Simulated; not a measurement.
The calculation's input:

```
crystal:
  periodic: [false, false, false]
  atoms:
    - {symbol: Si, position_ang: [-0.258886, 0.170953, 0.239063]}
    - {symbol: Cl, position_ang: [0.557048, 1.935763, -0.426849]}
    - {symbol: H, position_ang: [0.270716, -0.030927, 1.607152]}
    - {symbol: O, position_ang: [0.117774, -1.069412, -0.753543]}
    - {symbol: H, position_ang: [-1.727882, 0.289701, 0.208781]}
    - {symbol: H, position_ang: [1.041229, -1.296078, -0.874504]}
basis:
  gaussian: {orbitals: def2-TZVPP}
hamiltonian: {xc: pbe0, dispersion: d4}
output: {orbitals: {seedname: orbitals}}
```

Run with:

```sh
dft run in.yaml --threads 2 --pin off --events-out ev --progress --plain --max-ram 4352MiB
```

The product side of a reaction path; geometry: PBE0-D4/def2-TZVP.

Level of theory: RKS PBE0-D4/def2-TZVPP.

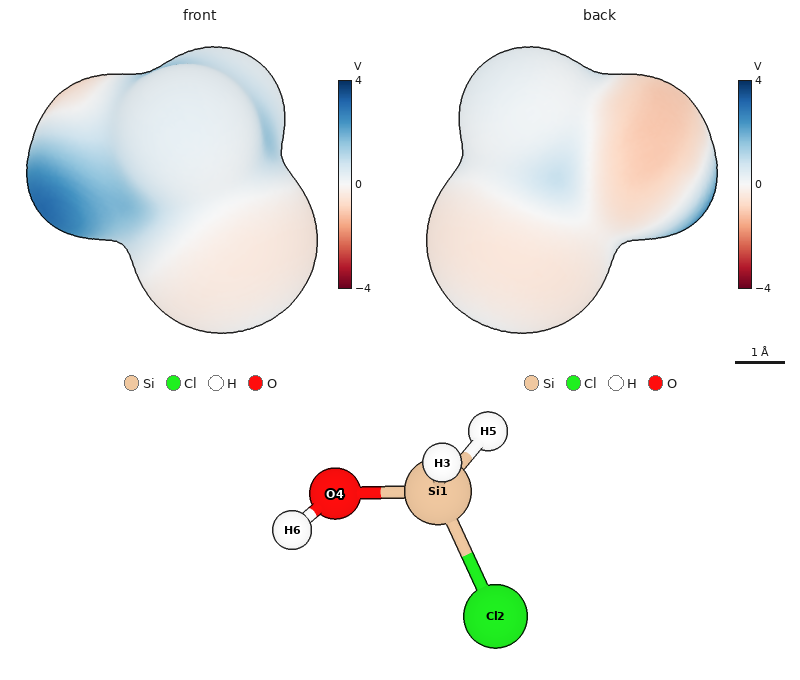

ClH3OSi. The molecular electrostatic potential painted on the density surface at 0.002 e/bohr³, seen from the front and from behind; red is negative and blue positive. The bare structure is drawn below in the same view.

Where is the surface potential most negative and most positive?

The most negative region (about −1.1 V) lies over O4, the most positive (about +3.0 V) over H6. O4 is a likely acceptor of a hydrogen bond.

Time and hardware: the PBE0-D4/def2-TZVPP run behind this (6 atoms in its input) took 1.4 s (wall time) on 2 threads of Arm Neoverse V2. The host was shared, and the program was a development build.
